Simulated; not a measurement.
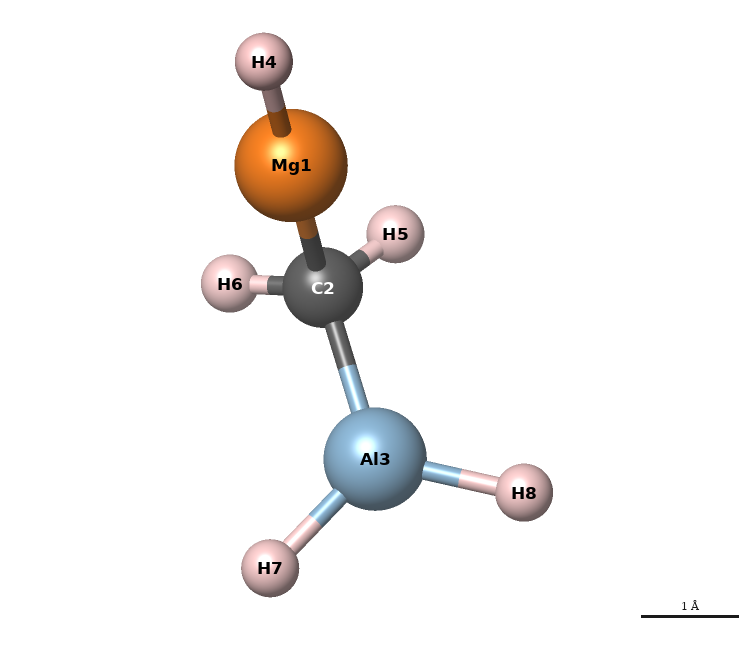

Numbered structure. The geometry was computed by an optimisation with PBE0-D4/def2-TZVP. No frequency run is at hand to confirm it as a minimum.

> How are the neighbours of atom 1 arranged?

Mg1 has 2 neighbours (C2 at 2.09, H4 at 1.70 Å); the arrangement is linear.

> How are the neighbours of atom 3 arranged?

Al3 has 3 neighbours (C2 at 1.91, H7 at 1.59, H8 at 1.59 Å); the arrangement is trigonal planar.

> What is the geometry at C2?

C2 has 4 neighbours (Mg1 at 2.09, Al3 at 1.91, H5 at 1.10, H6 at 1.10 Å); the arrangement is tetrahedral.

Timing: the PBE0-D4/def2-TZVP run behind this (8 atoms in its input) needed 12 s of wall time on 2 threads of Arm Neoverse V2. The host was shared, and the program was a development build.
